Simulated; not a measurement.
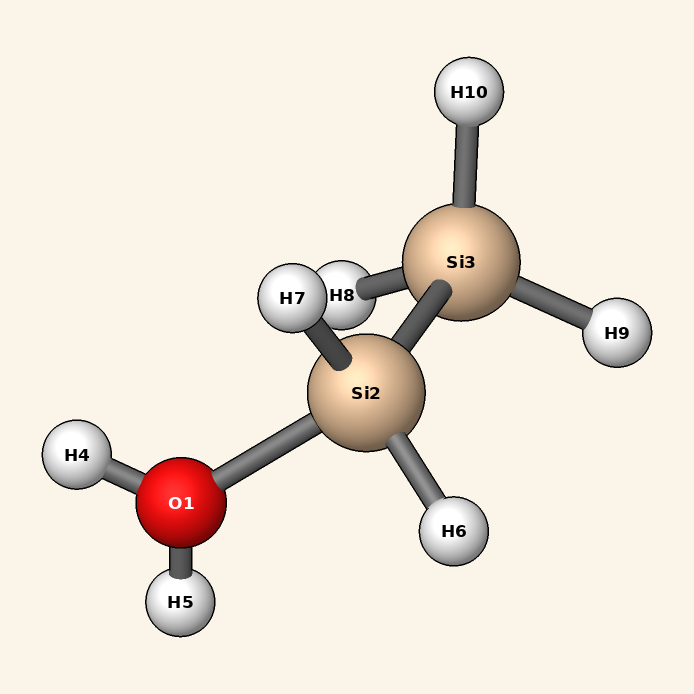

The questions are on Mulliken charges. The species has charge +1 and is a spin singlet. The computed structure is the end point of a PBE-D4/def2-SVP optimisation. No frequency run is at hand to confirm it as a minimum. Properties computed with RKS PBE-D4/def2-SVP.

> Which atom carries the highest charge (most positive or least negative)?

Si2 (0.38 e).

> And the lowest?

O1 (−0.20 e).

Give the Mulliken charges atom by atom.

```json
{"atom": "O1", "value (e)": "−0.20"}
{"atom": "Si2", "value (e)": "0.38"}
{"atom": "Si3", "value (e)": "0.12"}
{"atom": "H4", "value (e)": "0.27"}
{"atom": "H5", "value (e)": "0.27"}
{"atom": "H6", "value (e)": "0.04"}
{"atom": "H7", "value (e)": "0.04"}
{"atom": "H8", "value (e)": "0.01"}
{"atom": "H9", "value (e)": "0.04"}
{"atom": "H10", "value (e)": "0.04"}
```

Mulliken values depend strongly on the basis set and can even reverse the polarity of a bond.

Time and hardware: the run behind this (10 atoms in its input) took 37 s of wall time on 2 threads of Arm Neoverse V1. Launch command: `dft run in.yaml --threads 2 --pin off --events-out ev --progress --plain --max-ram 4352MiB`. The host was shared, so the time is rough. The program was a development build.
